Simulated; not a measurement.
WH2OF5: several calculations on one system

**1. Relaxation**

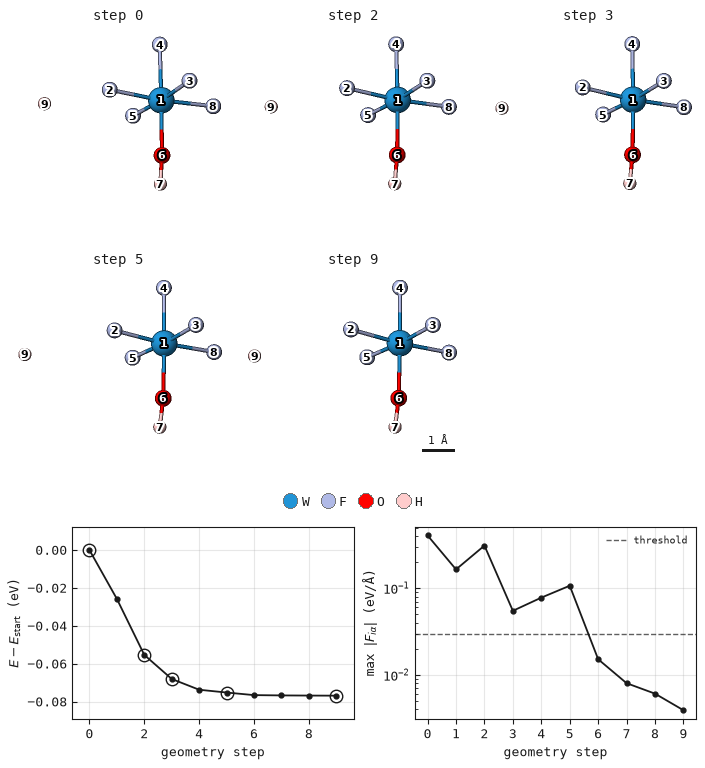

Frames of a relaxation of WH₂OF₅ (multiplicity 2), marked on the history of the run. A ball-and-stick model, seen at a tilt.

The run was meant to prepare an end point of a later path (reaction) calculation, from a guessed geometry; whether the relaxed structure still is that end point isn't judged here.

Computed with UKS PBE/def2-SVP.

Input file:
```yaml
crystal:
  periodic: [false, false, false]
  atoms:
    - { symbol: W, position_ang: [0.10871, 0.003343, 0.049093] }
    - { symbol: F, position_ang: [0.421184, 0.26396, 1.867855] }
    - { symbol: F, position_ang: [1.948799, 0.133087, -0.274845] }
    - { symbol: F, position_ang: [0.010584, 1.862096, -0.113713] }
    - { symbol: F, position_ang: [-1.738922, 0.010192, 0.357709] }
    - { symbol: O, position_ang: [0.194816, -1.832455, 0.233446] }
    - { symbol: H, position_ang: [0.234431, -2.787994, 0.394524] }
    - { symbol: F, position_ang: [-0.189932, -0.111097, -1.795741] }
    - { symbol: H, position_ang: [-0.608071, 0.091767, 3.723971] }
magnetization:
  spin_polarized: true
  initial_magnetization: 1
basis:
  gaussian: { orbitals: def2-SVP }
hamiltonian:
  xc: pbe
relax:
  f_tol: 0.03
  max_steps: 50
```

Launched with:
```bash
dft run input.yaml --threads 4 --pin off --max-ram 5120MiB --backend cpu --events-out ev --progress --plain --runs-dir out
```

> Describe the path.

The largest move after the best rigid fit is that of H9, 0.85 Å. Largest moves by element: H 0.85 Å, F 0.28 Å, W 0.12 Å, O 0.08 Å. Some distances before and after: W1–F2 1.864 → 1.873 Å. Over 9 geometry steps the energy falls by 0.077 eV. The largest force component goes from 0.4 to 0.0039 eV/Å. From step 0 to 2: H9 moves most (0.28 Å), energy −0.055 eV. From step 2 to 3: H9 moves most (0.14 Å), energy −0.013 eV. From step 3 to 5: H9 moves most (0.24 Å), energy −0.007 eV. From step 5 to 9: H9 moves most (0.18 Å), energy −0.002 eV.

**2. Relaxation**

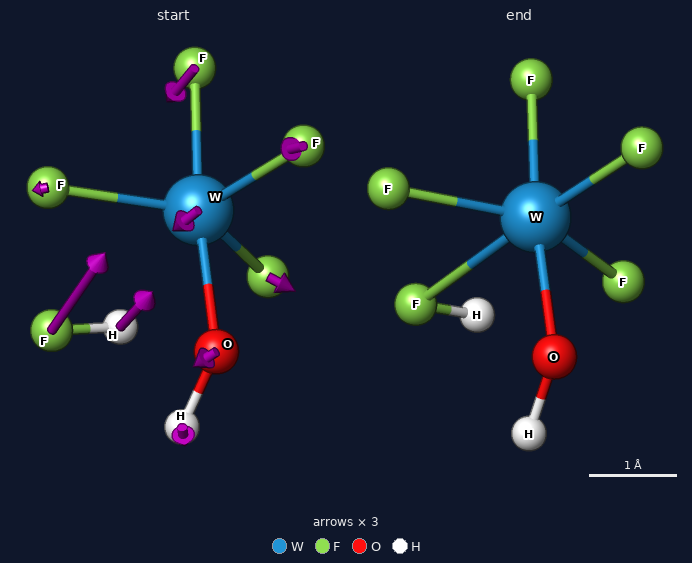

The structure of WH2OF5 (multiplicity 2) before (left) and after (right) a relaxation, at one scale. The purple arrows give the displacements, magnified 3 times.

The picture is a ball-and-stick view, seen from a free direction.

The run was meant to prepare an end point of a later path (reaction) calculation, from a guessed geometry; whether the relaxed structure still is that end point isn't judged here.

All numbers below come from UKS PBE/def2-SVP.

Input file:
```yaml
crystal:
  periodic: [false, false, false]
  atoms:
    - { symbol: W, position_ang: [0.133328, 0.005351, -0.192588] }
    - { symbol: F, position_ang: [0.272245, -0.072335, 2.843594] }
    - { symbol: F, position_ang: [1.933701, 0.114998, 0.205632] }
    - { symbol: F, position_ang: [-0.007845, 1.923733, -0.185041] }
    - { symbol: F, position_ang: [-1.446332, -0.011362, 0.826548] }
    - { symbol: O, position_ang: [0.126333, -1.915257, -0.281826] }
    - { symbol: H, position_ang: [0.176213, -2.530057, 0.494029] }
    - { symbol: F, position_ang: [-0.165811, -0.018908, -2.034291] }
    - { symbol: H, position_ang: [-0.640231, 0.136736, 2.766242] }
magnetization:
  spin_polarized: true
  initial_magnetization: 1
basis:
  gaussian: { orbitals: def2-SVP }
hamiltonian:
  xc: pbe
relax:
  f_tol: 0.03
  max_steps: 50
```

Command:
```bash
dft run input.yaml --threads 4 --pin off --max-ram 5120MiB --backend cpu --events-out ev --progress --plain --runs-dir out
```

Describe what moved and what it gained.

After 9 accepted moves (10 points after the start) the energy has fallen by 0.248 eV. The largest force component goes from 0.45 to 0.028 eV/Å. The line search rejected the trial step at point 3 of the run, counted from 0. F2 moves most after the best rigid fit: 0.53 Å. By element the largest moves are F 0.53 Å, H 0.32 Å, W 0.16 Å, O 0.13 Å. Among the contacts that change: W1–F2 3.040 → 2.361 Å, W1–H9 3.061 → 2.599 Å, W1–F5 1.880 → 1.907 Å, F2–H9 0.939 → 0.954 Å. New bonds form, among them: W1–F2 (3.04 → 2.36 Å). Among the angles between lasting bonds that change: F3–W1–F5 134.6° → 145.1°, F5–W1–F8 113.6° → 105.9°, F3–W1–F8 111.7° → 108.8°. The run took 38 s on 4 threads of Arm Neoverse V2 (shared host), peak memory 0.32 GiB.

**3. Path**

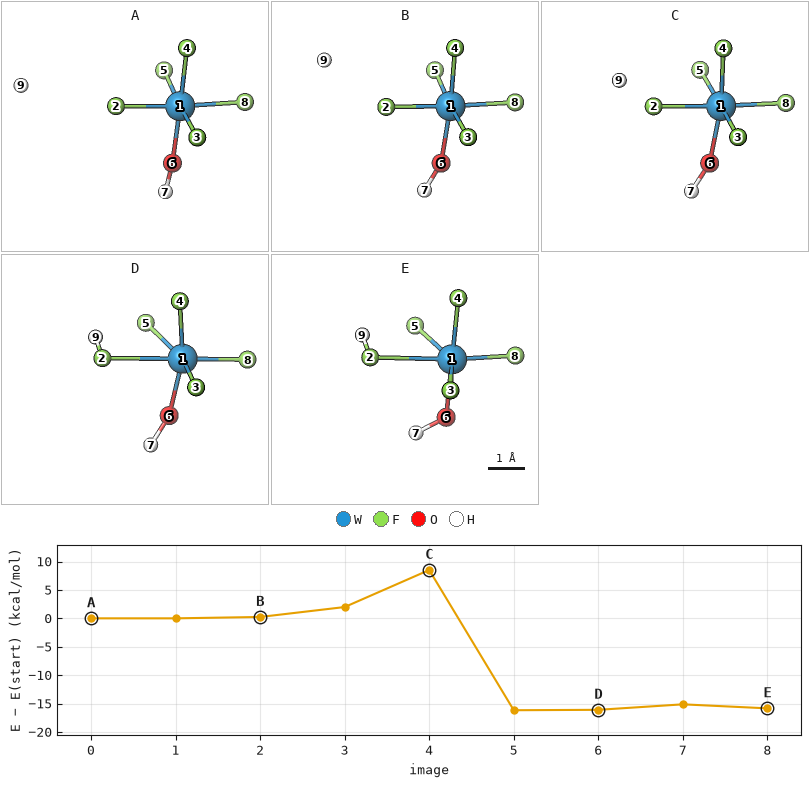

NEB run on WH2OF5 (multiplicity 2), made up at the start of WHOF₅ and H. Images are numbered from 0 (start) to 8 (end). Frames A to E are images 0, 2, 4, 6, 8. A ball-and-stick model, seen at a tilt.

Level of theory: UKS PBE/def2-SVP. Settings: 7 movable images; climbing image; force threshold 0.05 eV/Å; iteration limit 60; starting path through a guess of the saddle point.

**Describe the mechanism and the energy profile.**

The path has more than one stage, and so few images may leave a stage unresolved. Forming: F2–H9 (3.22 → 1.45 at the top → 0.95 Å). The energy climbs by 8.5 kcal/mol to image 4 and then falls by 24.3 kcal/mol, so the end point sits at −15.8 kcal/mol. Image 5 lies below both ends, at −16.2 kcal/mol, which points to an intermediate minimum that so few images don't resolve. The band converged in 21 iterations. The largest component of the band force went from 7.2 to 0.039 eV/Å. The climbing image converged on the top of the path. Its vibrational analysis gives one imaginary mode (980i cm⁻¹), as a transition state must have.

Limits of the set-up: the start holds two separate molecules, 3.2 Å apart at their closest, whose relative position is a soft coordinate and is computed without a dispersion correction.
